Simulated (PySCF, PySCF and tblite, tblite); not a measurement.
# Ge(vinyl)Me3 (C₅H₁₂Ge): a path driven as rotation about a bond, and NMR exchange

Aim: the barrier and rate of rotation about a bond in Ge(vinyl)Me3 (C₅H₁₂Ge) (`C=[CH][Ge]([CH3])([CH3])[CH3]`), and what it does to NMR lines.

Computed with tblite 0.8.0 (tight binding) and PySCF 2.14.0 (DFT, with response routines of our own); each step states its level. Atoms count from 0 throughout.

## (1) The starting structure

18 atoms, charge 0, multiplicity 1; geometry from: force field or distance geometry start.

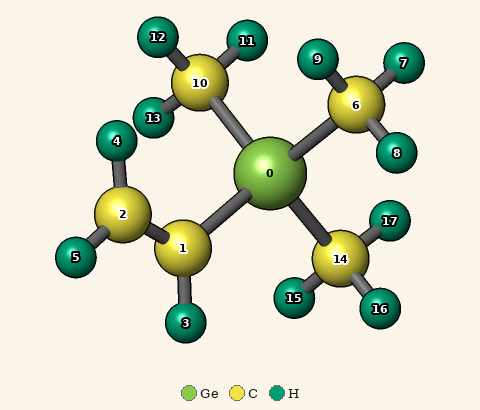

The starting geometry (germanium green, carbon yellow, hydrogen teal), atoms numbered.

## (2) GFN2-xTB relaxation, start minimum

The job: settings as JSON, then the geometry in Å.

```
{"job": {"xc": "GFN2-xTB", "basis": "xTB", "kind": "relax"}, "charge": 0, "multiplicity": 1}
Ge    -0.075700    -0.154300    -0.236100
C     -0.079700    -0.171100     1.728300
C      0.448100     0.774000     2.499400
H     -0.524300    -1.028500     2.210500
H      0.895700     1.653500     2.073500
H      0.424500     0.734100     3.573200
C      1.781600    -0.141700    -0.927500
H      1.791800    -0.124900    -2.005300
H      2.322300    -1.032400    -0.592200
H      2.315100     0.727900    -0.564900
C     -1.023500     1.472200    -0.895000
H     -1.019300     1.498600    -1.977600
H     -0.539600     2.375200    -0.518500
H     -2.048600     1.487100    -0.559900
C     -1.033200    -1.771400    -0.864500
H     -2.053000    -1.804400    -0.481600
H     -0.522300    -2.675000    -0.521900
H     -1.068700    -1.812300    -1.951700
```

Launch:

```
> OMP_NUM_THREADS=1 python ens_run.py task.json out
```

One launch serves the whole session.

The program printed:

```text
step      E/eV     max force
  0    -508.37251    0.560
  1    -508.37975    0.546
  2    -508.38227    0.095
  3    -508.38294    0.075
  4    -508.38356    0.033
  5    -508.38369    0.035
  6    -508.38377    0.019
  7    -508.38380    0.011
  8    -508.38383    0.011
  9    -508.38385    0.015
 10    -508.38387    0.014
 11    -508.38389    0.009
 12    -508.38390    0.007
 13    -508.38391    0.009
 14    -508.38391    0.009
 15    -508.38392    0.005
 16    -508.38392    0.006
 17    -508.38393    0.007
 18    -508.38393    0.009
 19    -508.38394    0.009
 20    -508.38395    0.006
 21    -508.38396    0.005
 22    -508.38396    0.005
 23    -508.38396    0.005
 24    -508.38397    0.004
 25    -508.38397    0.004
 26    -508.38397    0.005
 27    -508.38398    0.008
 28    -508.38398    0.009
 29    -508.38399    0.006
 30    -508.38399    0.004
 31    -508.38399    0.004
 32    -508.38399    0.006
 33    -508.38400    0.007
 34    -508.38400    0.006
 35    -508.38400    0.004
 36    -508.38401    0.003
 37    -508.38401    0.003
 38    -508.38401    0.004
 39    -508.38401    0.004
 40    -508.38401    0.002
 41    -508.36133    0.884
 42    -508.37722    0.623
 43    -508.38182    0.223
 44    -508.38351    0.118
 45    -508.38467    0.086
 46    -508.38495    0.055
 47    -508.38511    0.021
 48    -508.38515    0.018
 49    -508.38519    0.015
 50    -508.38521    0.017
 51    -508.38523    0.014
 52    -508.38525    0.010
 53    -508.38526    0.009
 54    -508.38527    0.010
 55    -508.38527    0.009
 56    -508.38528    0.005
 57    -508.38528    0.004
 58    -508.38528    0.007
 59    -508.38529    0.011
 60    -508.38530    0.014
 61    -508.38531    0.010
 62    -508.38532    0.006
 63    -508.38532    0.006
 64    -508.38533    0.009
 65    -508.38534    0.010
 66    -508.38535    0.008
 67    -508.38536    0.007
 68    -508.38537    0.008
 69    -508.38539    0.014
 70    -508.38541    0.016
 71    -508.38543    0.010
 72    -508.38545    0.010
 73    -508.38547    0.013
 74    -508.38550    0.025
 75    -508.38557    0.039
 76    -508.38565    0.042
 77    -508.38574    0.029
 78    -508.38581    0.021
 79    -508.38587    0.023
 80    -508.38595    0.027
 81    -508.38602    0.027
 82    -508.38608    0.019
 83    -508.38614    0.023
 84    -508.38620    0.033
 85    -508.38628    0.051
 86    -508.38641    0.045
 87    -508.38663    0.035
 88    -508.38672    0.037
 89    -508.38702    0.047
 90    -508.38726    0.108
 91    -508.38606    0.235
 92    -508.38794    0.059
 93    -508.38833    0.048
 94    -508.38682    0.351
 95    -508.38953    0.050
 96    -508.39011    0.059
 97    -508.38718    0.387
 98    -508.39109    0.063
 99    -508.39173    0.063
100    -508.38839    0.380
101    -508.39295    0.052
102    -508.39359    0.051
103    -508.39382    0.195
104    -508.39477    0.052
105    -508.39502    0.050
106    -508.39542    0.060
107    -508.39559    0.042
108    -508.39594    0.033
109    -508.39627    0.047
110    -508.39658    0.075
111    -508.39681    0.044
112    -508.39709    0.074
113    -508.39744    0.042
114    -508.39759    0.051
115    -508.39787    0.059
116    -508.39810    0.065
117    -508.39844    0.062
118    -508.39890    0.055
119    -508.39935    0.043
120    -508.39942    0.068
121    -508.39873    0.115
122    -508.39960    0.022
123    -508.39964    0.017
124    -508.39970    0.013
125    -508.39971    0.009
126    -508.39975    0.016
127    -508.39977    0.019
128    -508.39983    0.022
129    -508.39991    0.027
130    -508.39999    0.024
131    -508.40007    0.018
132    -508.40014    0.028
133    -508.40025    0.033
134    -508.40044    0.041
135    -508.40064    0.038
136    -508.40077    0.034
137    -508.40087    0.032
138    -508.40098    0.031
139    -508.40106    0.027
140    -508.40111    0.022
141    -508.40116    0.015
142    -508.40121    0.015
143    -508.40125    0.018
144    -508.40131    0.022
145    -508.40134    0.014
146    -508.40136    0.009
147    -508.40138    0.008
148    -508.40139    0.009
149    -508.40140    0.011
150    -508.40142    0.011
151    -508.40143    0.009
152    -508.40145    0.010
153    -508.40146    0.011
154    -508.40148    0.010
155    -508.40151    0.009
156    -508.40153    0.011
157    -508.40155    0.015
158    -508.40159    0.017
159    -508.40164    0.019
160    -508.40171    0.020
161    -508.40178    0.019
162    -508.40184    0.020
163    -508.40189    0.019
164    -508.40193    0.016
165    -508.40196    0.015
166    -508.40198    0.009
167    -508.40200    0.013
168    -508.40201    0.013
169    -508.40203    0.010
170    -508.40204    0.007
171    -508.40205    0.004
172    -508.40205    0.004
173    -508.40205    0.004
174    -508.40205    0.004
175    -508.40206    0.005
176    -508.40206    0.005
177    -508.40206    0.004
178    -508.40206    0.003
```

Relaxing gained 0.030 eV and moved the atoms by 0.53 Å on average (rms).

## (3) Relaxed scan, rotation

The job: settings as JSON, then the geometry in Å.

```
{"job": {"xc": "GFN2-xTB", "basis": "xTB", "coordinate": [["t", [10, 0, 1, 2], 0.16666666666666666], ["t", [10, 0, 1, 3], 0.16666666666666666], ["t", [6, 0, 1, 2], 0.16666666666666666], ["t", [6, 0, 1, 3], 0.16666666666666666], ["t", [14, 0, 1, 2], 0.16666666666666666], ["t", [14, 0, 1, 3], 0.16666666666666666]], "kind": "drive"}, "charge": 0, "multiplicity": 1}
Ge     0.028958    -0.136605    -0.241405
C      0.264455    -0.172716     1.713806
C     -0.099248     0.791400     2.541521
H      0.730263    -1.061022     2.123918
H     -0.566683     1.694606     2.182176
H      0.048695     0.730422     3.610286
C      1.810774    -0.303931    -1.108018
H      1.709089    -0.306440    -2.189463
H      2.300481    -1.227164    -0.812208
H      2.454818     0.524807    -0.829380
C     -0.836950     1.557936    -0.808242
H     -0.971164     1.571444    -1.886094
H     -0.228850     2.415061    -0.534053
H     -1.813250     1.669857    -0.345897
C     -1.091729    -1.688256    -0.780826
H     -2.082320    -1.621361    -0.341007
H     -0.640732    -2.621636    -0.456537
H     -1.200776    -1.723248    -1.860942
```

The program printed:

```text
point  coordinate     E/eV
  0     44.800     -508.39690
  1     59.800     -508.39093
  2     74.800     -508.38299
  3     89.900     -508.38261
  4    104.800     -508.38239
  5    119.900     -508.38966
  6    134.900     -508.39485
  7    149.900     -508.40087
  8    164.800     -508.39629
  9    179.800     -508.39085
 10    194.800     -508.38261
 11    209.900     -508.38227
```

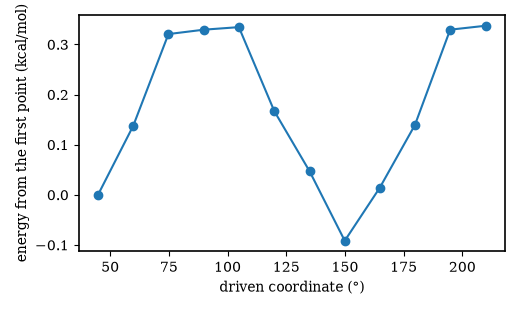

Energy along the scan.

## (4) Nudged elastic band, leg 1

The job, as its differences from that of step 3:

```diff
@@ -1,2 +1,2 @@
-{"job": {"xc": "GFN2-xTB", "basis": "xTB", "coordinate": [["t", [10, 0, 1, 2], 0.16666666666666666], ["t", [10, 0, 1, 3], 0.16666666666666666], ["t", [6, 0, 1, 2], 0.16666666666666666], ["t", [6, 0, 1, 3], 0.16666666666666666], ["t", [14, 0, 1, 2], 0.16666666666666666], ["t", [14, 0, 1, 3], 0.16666666666666666]], "kind": "drive"}, "charge": 0, "multiplicity": 1}
+{"job": {"xc": "GFN2-xTB", "basis": "xTB", "kind": "neb"}, "charge": 0, "multiplicity": 1}
 Ge     0.028958    -0.136605    -0.241405
```

The program printed:

```text
image   E - E0 / eV
  0       0.0000
  1       0.0126
  2       0.0187
  3       0.0191
  4       0.0201
  5       0.0070
  6      -0.0000
```

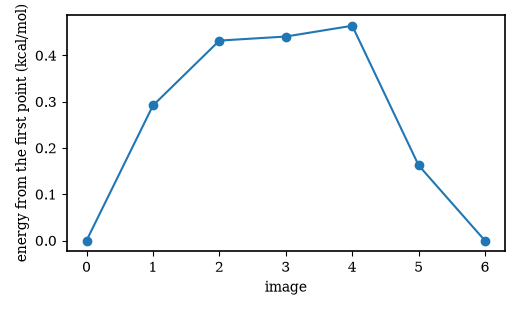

Energy along the band.

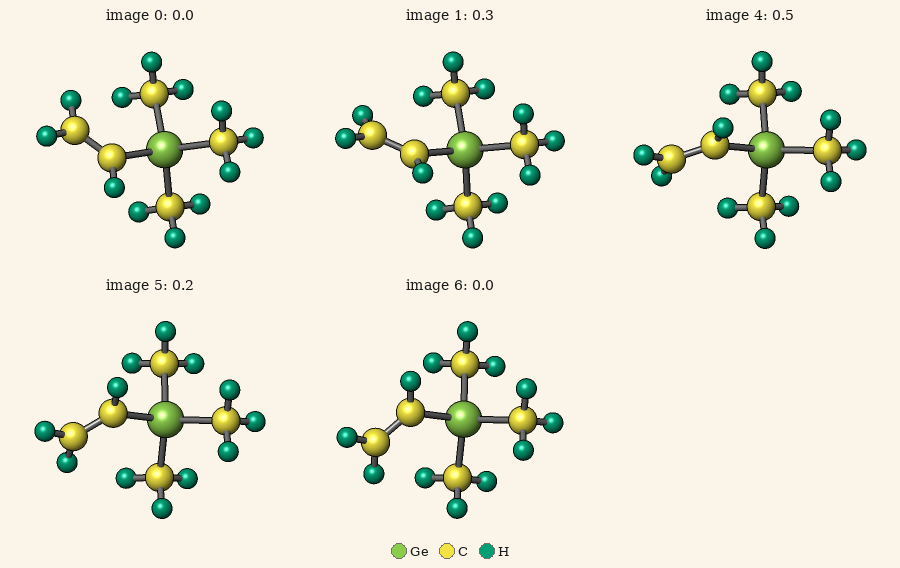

Images along the band, with energies in kcal/mol.

## (5) Saddle search, leg 1

The job: settings as JSON, then the geometry in Å.

```
{"job": {"xc": "GFN2-xTB", "basis": "xTB", "kind": "saddle"}, "charge": 0, "multiplicity": 1}
Ge     0.129889    -0.028067    -0.257783
C      0.485510     0.283626     1.656462
C     -0.411746     0.160575     2.618853
H      1.481535     0.619744     1.915959
H     -1.419207    -0.159835     2.408230
H     -0.190766     0.363976     3.657376
C      1.830476    -0.493188    -1.176077
H      1.667372    -0.577993    -2.246803
H      2.230056    -1.438595    -0.820041
H      2.579859     0.275404    -1.010088
C     -0.588445     1.677668    -0.978532
H     -0.731213     1.628962    -2.053372
H      0.083970     2.502038    -0.759248
H     -1.546328     1.894075    -0.515286
C     -1.206379    -1.468236    -0.559019
H     -2.137428    -1.265426    -0.039023
H     -0.831263    -2.429500    -0.221350
H     -1.425896    -1.545228    -1.620257
```

The program printed:

```text
step      E/eV     max force
  0    -508.38194   0.0416
  1    -508.38576   0.0619
  2    -508.38497   0.1957
  3    -508.38704   0.0352
  4    -508.38721   0.0426
  5    -508.38681   0.0333
  6    -508.38626   0.0162
  7    -508.38483   0.1087
  8    -508.38588   0.0162
  9    -508.38533   0.0402
 10    -508.38575   0.0057
 11    -508.38549   0.0068
 12    -508.38522   0.0153
 13    -508.38499   0.0154
 14    -508.38478   0.0182
 15    -508.38460   0.0154
 16    -508.38439   0.0172
 17    -508.38420   0.0294
 18    -508.38414   0.0136
 19    -508.38393   0.0531
 20    -508.38409   0.0082
 21    -508.38404   0.0071
 22    -508.38396   0.0286
 23    -508.38401   0.0042
 24    -508.38399   0.0091
 25    -508.38399   0.0112
 26    -508.38399   0.0010
lowest wavenumbers (cm-1): -32.4 97.2 106.1 112.7 117.0 139.3
```

Point group Cs; 1 imaginary mode, 32i cm⁻¹, carried by C2, H4, H3, C1. Steps downhill from it reached both ends.

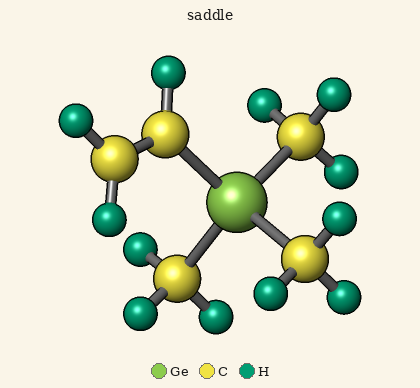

The saddle point.

## (6) Nudged elastic band, leg 2

The job: settings as JSON, then the geometry in Å.

```
{"job": {"xc": "GFN2-xTB", "basis": "xTB", "kind": "neb"}, "charge": 0, "multiplicity": 1}
Ge     0.061637     0.075546    -0.264493
C      0.360456     0.437872     1.648285
C     -0.260139    -0.171877     2.643247
H      1.096826     1.197319     1.882942
H     -1.000296    -0.934909     2.460792
H     -0.064238     0.056039     3.681294
C      1.780276    -0.503900    -1.079977
H      1.658274    -0.676063    -2.145458
H      2.131946    -1.424860    -0.624493
H      2.547250     0.253327    -0.945544
C     -0.539183     1.749160    -1.155040
H     -0.668443     1.587408    -2.221312
H      0.188752     2.543746    -1.019380
H     -1.486949     2.085502    -0.745418
C     -1.309417    -1.341772    -0.496387
H     -2.255217    -1.043364    -0.053769
H     -0.991686    -2.269587    -0.029794
H     -1.477944    -1.535621    -1.551771
```

The program printed:

```text
image   E - E0 / eV
  0       0.0000
  1       0.0095
  2       0.0161
  3       0.0257
  4       0.0172
  5       0.0089
  6       0.0000
```

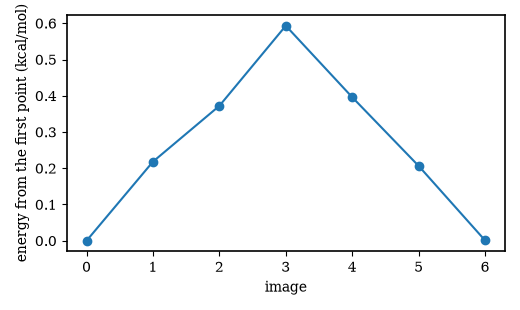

Energy along the band.

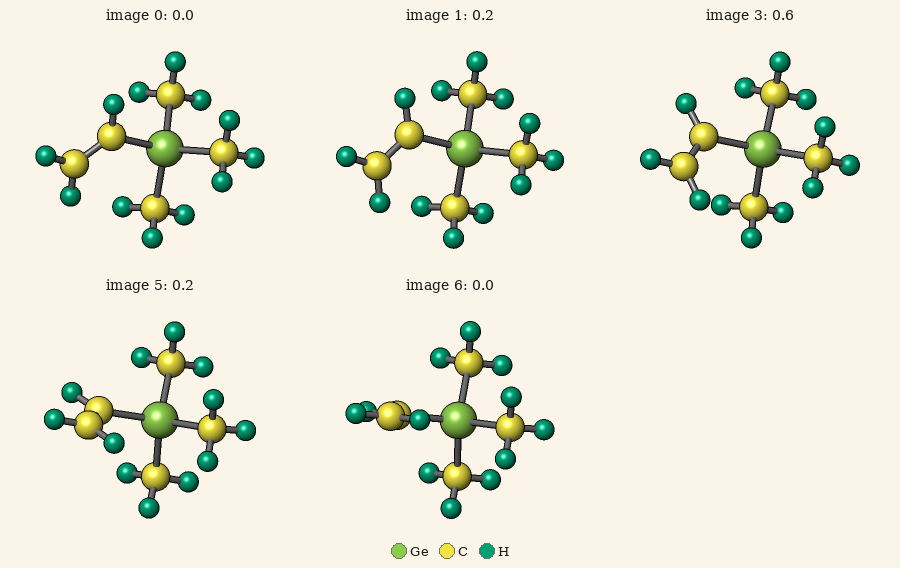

Images along the band, with energies in kcal/mol.

## (7) Saddle search, leg 2

The job: settings as JSON, then the geometry in Å.

```
{"job": {"xc": "GFN2-xTB", "basis": "xTB", "kind": "saddle"}, "charge": 0, "multiplicity": 1}
Ge    -0.009898     0.116862    -0.262208
C      0.017916     0.552408     1.662944
C      0.202002    -0.328646     2.630662
H     -0.178638     1.583518     1.929757
H      0.396621    -1.368186     2.415662
H      0.169394    -0.062618     3.677128
C      1.715832    -0.626005    -0.918339
H      1.632422    -0.857241    -1.977049
H      1.977516    -1.538900    -0.391705
H      2.525618     0.085531    -0.789646
C     -0.409892     1.793617    -1.247864
H     -0.483938     1.606653    -2.315239
H      0.374402     2.527908    -1.087858
H     -1.350043     2.224862    -0.914680
C     -1.438064    -1.231594    -0.562840
H     -2.368237    -0.906391    -0.106761
H     -1.159702    -2.182797    -0.119158
H     -1.613311    -1.388981    -1.622806
```

The program printed:

```text
step      E/eV     max force
  0    -508.37636   0.0292
  1    -508.38132   0.1015
  2    -508.37957   0.0391
  3    -508.38163   0.0133
  4    -508.38337   0.0455
  5    -508.38243   0.0149
  6    -508.38294   0.0097
  7    -508.38348   0.0191
  8    -508.38388   0.0229
  9    -508.38396   0.0070
 10    -508.38388   0.0499
 11    -508.38399   0.0051
 12    -508.38399   0.0014
lowest wavenumbers (cm-1): -33.8 97.7 106.5 112.8 117.3 139.2
```

Point group Cs; 1 imaginary mode, 34i cm⁻¹, carried by C2, H4, H3, C1. Steps downhill from it reached both ends.

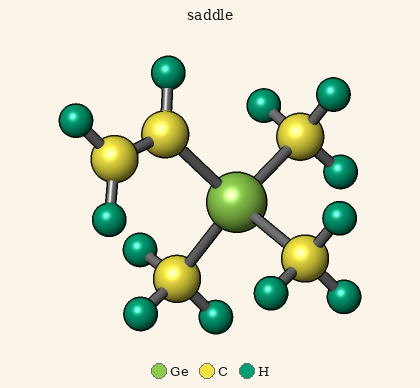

The saddle point.

## (8) Shieldings, start: CAM-B3LYP/pcSseg-1

The job: settings as JSON, then the geometry in Å.

```
{"job": {"kind": "nmr", "xc": "CAM-B3LYP", "basis": "pcSseg-1", "pop": false}, "charge": 0, "multiplicity": 1}
Ge     0.028958    -0.136605    -0.241405
C      0.264455    -0.172716     1.713806
C     -0.099248     0.791400     2.541521
H      0.730263    -1.061022     2.123918
H     -0.566683     1.694606     2.182176
H      0.048695     0.730422     3.610286
C      1.810774    -0.303931    -1.108018
H      1.709089    -0.306440    -2.189463
H      2.300481    -1.227164    -0.812208
H      2.454818     0.524807    -0.829380
C     -0.836950     1.557936    -0.808242
H     -0.971164     1.571444    -1.886094
H     -0.228850     2.415061    -0.534053
H     -1.813250     1.669857    -0.345897
C     -1.091729    -1.688256    -0.780826
H     -2.082320    -1.621361    -0.341007
H     -0.640732    -2.621636    -0.456537
H     -1.200776    -1.723248    -1.860942
```

The program printed:

```text
coarse grid: 62984 points
cycle   1  E = -2274.4281393265  dE = -3.912e-01  |g| = 9.409e-01  |ddm| = 3.673e+00
cycle   2  E = -2274.4358363314  dE = -7.697e-03  |g| = 8.776e-01  |ddm| = 8.383e-01
cycle   3  E = -2274.5139728306  dE = -7.814e-02  |g| = 6.736e-02  |ddm| = 4.618e-01
cycle   4  E = -2274.5143219439  dE = -3.491e-04  |g| = 2.099e-02  |ddm| = 4.980e-02
cycle   5  E = -2274.5144183979  dE = -9.645e-05  |g| = 2.882e-03  |ddm| = 1.725e-02
cycle   6  E = -2274.5144207180  dE = -2.320e-06  |g| = 1.158e-03  |ddm| = 4.725e-03
final grid: 133544 points
cycle   7  E = -2274.5144182418  dE =  1.205e-07  |g| = 1.424e-03  |ddm| = 1.930e-03
cycle   8  E = -2274.5144179407  dE =  3.011e-07  |g| = 1.812e-03  |ddm| = 2.064e-03
cycle   9  E = -2274.5144187204  dE = -7.797e-07  |g| = 8.388e-05  |ddm| = 1.167e-03
cycle  10  E = -2274.5144187222  dE = -1.782e-09  |g| = 1.338e-05  |ddm| = 8.112e-05
cycle  11  E = -2274.5144187222  dE = -3.001e-11  |g| = 3.422e-06  |ddm| = 1.259e-05
converged SCF energy = -2274.5144187222

GIAO shielding tensors (ppm)
atom      isotropic    diamagn.    paramagn.     s11        s22        s33       span
  0 Ge    1331.730    2756.313   -1424.583   1311.746   1314.920   1368.525     56.779
  1 C       32.197     260.317    -228.120    -92.023     22.412    166.200    258.223
  2 C       45.945     254.551    -208.606    -82.204     56.233    163.806    246.010
  3 H       25.257      32.742      -7.485     22.361     24.245     29.165      6.804
  4 H       25.933      33.580      -7.647     22.256     23.896     31.648      9.392
  5 H       25.526      28.944      -3.419     22.394     24.407     29.776      7.381
  6 C      185.174     250.273     -65.099    180.018    182.680    192.823     12.805
  7 H       31.623      30.756       0.867     26.721     28.811     39.338     12.617
  8 H       31.482      30.923       0.558     26.452     28.594     39.399     12.947
  9 H       31.600      31.077       0.522     26.547     28.777     39.475     12.927
 10 C      189.220     251.262     -62.042    183.323    190.777    193.562     10.239
 11 H       31.564      31.079       0.485     26.564     28.920     39.206     12.642
 12 H       31.464      31.760      -0.296     26.674     28.218     39.499     12.825
 13 H       31.460      31.744      -0.284     26.654     28.212     39.514     12.860
 14 C      185.228     250.240     -65.012    180.187    182.667    192.831     12.644
 15 H       31.597      31.035       0.562     26.532     28.782     39.477     12.944
 16 H       31.484      30.920       0.563     26.459     28.592     39.400     12.942
 17 H       31.623      30.730       0.893     26.715     28.802     39.351     12.636
```

Run time: 34 s. Hardware: 1 thread of Arm Neoverse V2, shared host; peak memory 1.1 GiB.

Key values: HOMO -8.87 eV, LUMO 1.24 eV; dipole 0.14 D.

(Part 1 of 2 ends here.)
